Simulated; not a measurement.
A series of calculations on CH5N and related structures

**1. Relaxation**

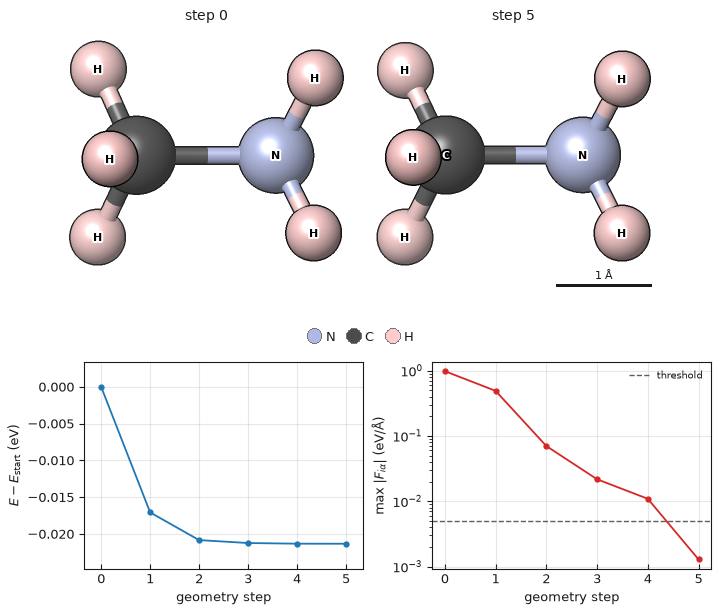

First and last geometry of a relaxation of CH5N, with the history of the run. The picture is a ball-and-stick view, seen face on.

It is one of the separated products of a reaction.

All numbers below come from RKS PBE0-D4/def2-TZVP.

Input file:
```yaml
crystal:
  periodic: [false, false, false]
  atoms:
    - {symbol: N, position_ang: [0.706822, -0.228994, -0.692717]}
    - {symbol: C, position_ang: [1.011158, -1.532247, -0.068097]}
    - {symbol: H, position_ang: [1.475108, 0.422404, -0.555070]}
    - {symbol: H, position_ang: [0.597737, -0.349712, -1.695699]}
    - {symbol: H, position_ang: [0.149101, -2.184699, -0.197227]}
    - {symbol: H, position_ang: [1.896779, -1.995582, -0.506879]}
    - {symbol: H, position_ang: [1.173658, -1.374534, 0.997860]}
basis:
  gaussian: {orbitals: def2-TZVP}
hamiltonian: {xc: pbe0, dispersion: d4}
relax: {f_tol: 0.005, max_steps: 200}
```

Launched with:
```bash
dft run in.yaml --threads 8 --pin off --events-out ev --progress --plain --max-ram 19148MiB
```

**What do the curves and the structures tell?**

It converged. The atom that moves furthest after the best rigid fit is H6 (0.041 Å). Largest moves by element: H 0.041 Å, C 0.024 Å, N 0.006 Å. Near-neighbour distances that change, for instance: N1–C2 1.477 → 1.453 Å, C2–H6 1.092 → 1.100 Å, N1–H3 1.017 → 1.012 Å. Among the angles between lasting bonds that change: N1–C2–H6 111.8° → 115.4°, H5–C2–H6 109.9° → 107.7°. Over 5 geometry steps the energy falls by 0.021 eV. Largest force component: 0.98 eV/Å at the start, 0.0013 eV/Å at the end. The run took 3 s on 8 threads of Oxide Virtual Turin-like, on a shared host.

```csv
step,"E − E(0), eV","largest force component, eV/Å"
0,0.0000,0.9820
1,-0.0171,0.4905
2,-0.0208,0.0701
3,-0.0212,0.0217
4,-0.0213,0.0109
5,-0.0213,0.0013
```

**2. Relaxation**

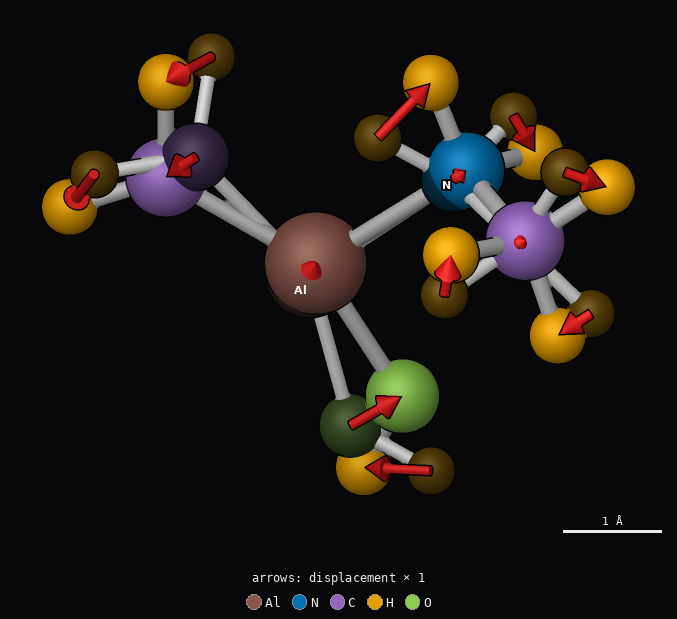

A relaxation of C2H8AlNO (started from a transition state, displaced along its imaginary mode). The starting structure is drawn faded, the final one solid; red arrows show the displacements, at their true length. The two geometries are superimposed by the best rigid fit.

The picture is a ball-and-stick view, seen at a tilt.

Computed with RKS PBE0-D4/def2-TZVP. Set-up: force threshold 0.005 eV/Å; at most 200 steps.

Which element moves most?

Hydrogen: up to 0.90 Å, against 0.65 Å for oxygen.

What happened in the run?

The atom that moves furthest after the best rigid fit is an H atom (0.90 Å). By element the largest moves are H 0.90 Å, O 0.65 Å, C 0.43 Å, Al 0.27 Å, N 0.17 Å. Among the contacts that change: H–N 0.950 → 1.017 Å, Al–N 2.037 → 1.998 Å, Al–C 1.827 → 1.794 Å, Al–O 1.693 → 1.716 Å. Bond angles that change, for instance: Al–N–H 77.3° → 105.7°, N–Al–C 87.6° → 111.7°, N–Al–O 113.9° → 96.2°. The energy falls by 68.5 kJ/mol in 25 accepted moves (27 points after the start). The largest force component goes from 3.4 to 0.0031 eV/Å. The line search rejected the trial steps at points 9, 20 of the run, counted from 0.

**3. Reaction**

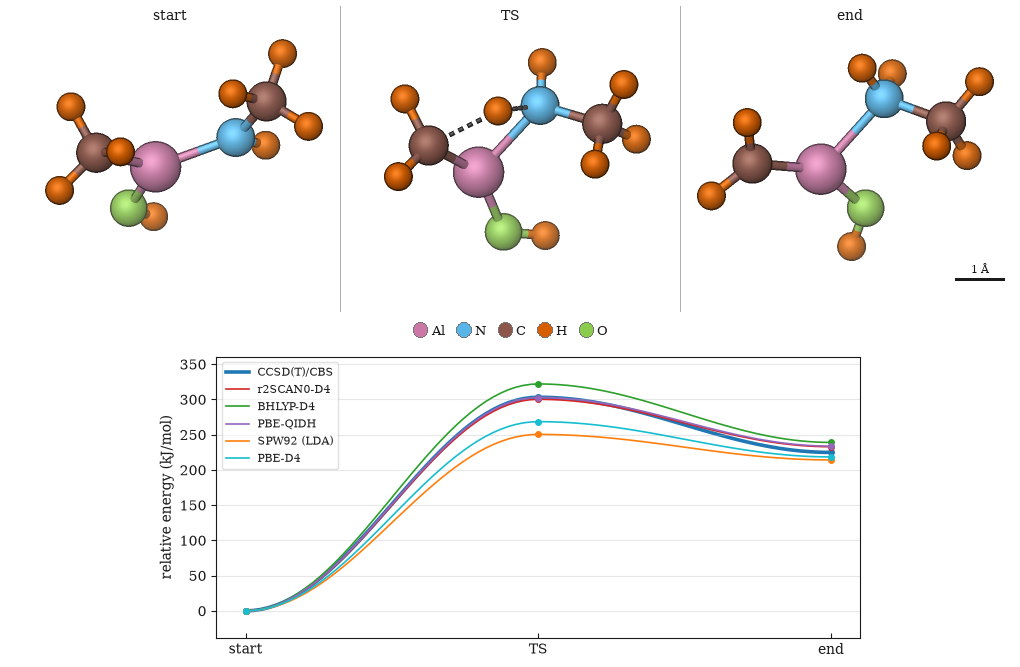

A reaction step of C$_{2}$H$_{8}$AlNO, with its energy diagram. Style: ball-and-stick. Shown from a free direction. Dashed sticks mark bonds that form or break.

Stationary points at PBE0-D4/def2-TZVP, single-point energies with CCSD(T)/CBS, r2SCAN0-D4, BHLYP-D4, PBE-QIDH, SPW92 (LDA), PBE-D4 (def2-TZVPP where no basis is named). The energies are electronic, without zero-point or thermal terms, and both ends are the relaxed geometries reached downhill from the saddle, with any fragments still in contact. CCSD(T)/CBS stands for a frozen-core estimate: MP2 correlation extrapolated from def2-TZVPP and def2-QZVPP, CCSD(T) minus MP2 from the smaller set.

Describe the step and its energetics.

From the start over the saddle to the end, a bond forms: H–N (3.40 → 1.23 → 1.02 Å). A bond breaks: C–H (1.09 → 1.61 → 3.02 Å). The saddle has one imaginary mode, 1310i cm⁻¹. The end the start keeps a soft imaginary mode of 27i cm⁻¹, so it isn't quite a minimum. With CCSD(T)/CBS the barrier is 303.1 kJ/mol from the start and 78.3 kJ/mol from the end, and the end lies 224.8 kJ/mol above the start.

| level | barrier from the start (kJ/mol) | barrier from the end (kJ/mol) | the end less the start (kJ/mol) |
| --- | --- | --- | --- |
| CCSD(T)/CBS | 303.1 | 78.3 | 224.8 |
| r2SCAN0-D4 | 300.2 | 67.3 | 232.9 |
| BHLYP-D4 | 322.0 | 83.0 | 239.0 |
| PBE-QIDH | 302.7 | 69.0 | 233.8 |
| SPW92 (LDA) | 250.4 | 36.2 | 214.2 |
| PBE-D4 | 268.5 | 50.0 | 218.5 |

Against CCSD(T)/CBS, PBE-QIDH comes closest on the barrier from the start (−0.4 kJ/mol) and SPW92 (LDA) misses most (−52.7 kJ/mol).
